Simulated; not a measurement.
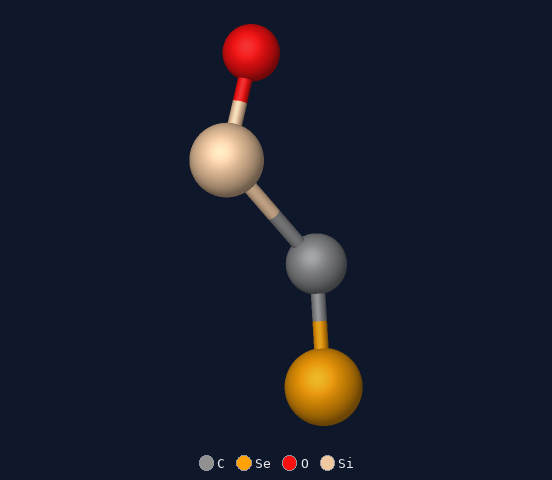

The picture shows a molecular structure as a ball-and-stick model.

What is the molecular formula?

Answer. COSeSi, 4 atoms: 1 carbon, 1 oxygen, 1 selenium and 1 silicon.

How many bonds of each kind are drawn?

Answer. 1 C–Se, 1 C–Si, 1 O–Si. Sticks follow a distance rule.

More results for the same structure follow; atom numbers are the same in all pictures, views and colours differ. Computed geometry: PBE0-D4/def2-TZVP optimisation. No frequency run is at hand to confirm it as a minimum.

Dipole moment

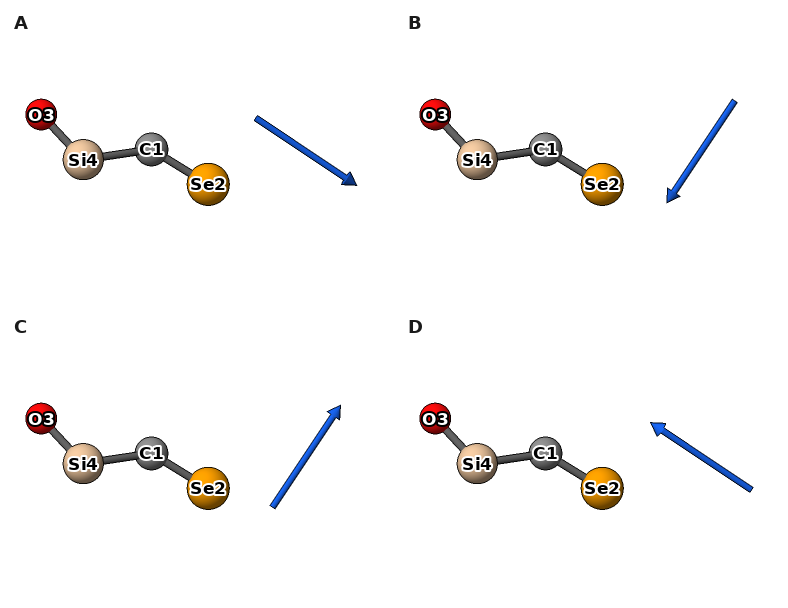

The same molecule four times, each with an arrow. No frequency run is at hand to confirm it as a minimum. Properties computed with RKS PBE0-D4/def2-TZVP.

Which arrow points along the dipole moment, from the negative to the positive end?

Answer. A. The dipole moment is 5.56 D; it points from the side of O3 to the side of Se2 (the outermost atoms at the two ends).

Charges

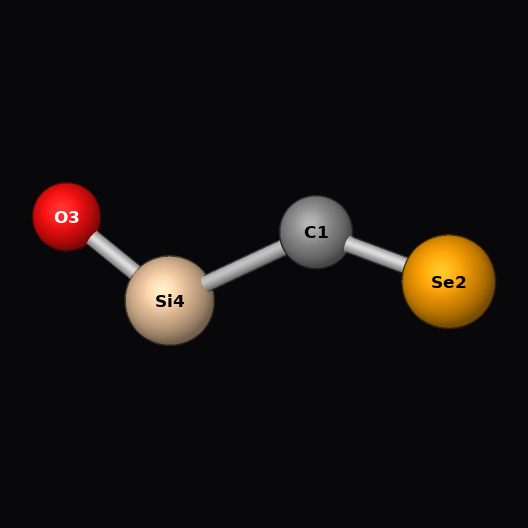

The questions are on Mulliken charges. No frequency run is at hand to confirm it as a minimum. Level of theory: RKS PBE0-D4/def2-TZVP.

Which atom carries the highest charge (most positive or least negative)?

Answer. Si4 (0.39 e).

And the lowest?

Answer. O3 (−0.45 e).

List the Mulliken charges.

| atom | value (e) |
| --- | --- |
| C1 | −0.13 |
| Se2 | 0.19 |
| O3 | −0.45 |
| Si4 | 0.39 |

Electronic properties

No frequency run is at hand to confirm it as a minimum. Method: RKS PBE0-D4/def2-TZVPP.

What is the HOMO energy (Kohn–Sham orbital)?

Answer. −6.83 eV.

Estimate the HOMO–LUMO gap.

Answer. 2.81 eV.

Mulliken values depend strongly on the basis set and can even reverse the polarity of a bond.

Wall-clock times with 4 atoms in the input: PBE0-D4/def2-TZVPP, 4.2 s; PBE0-D4/def2-TZVP, 38 s. They ran on 2 threads of Arm Neoverse N1. Launch command: `dft run in.yaml --threads 2 --pin off --events-out ev --progress --plain --max-ram 4352MiB`. Each time covers all that its run computed. The hosts were shared, and the program was a development build.
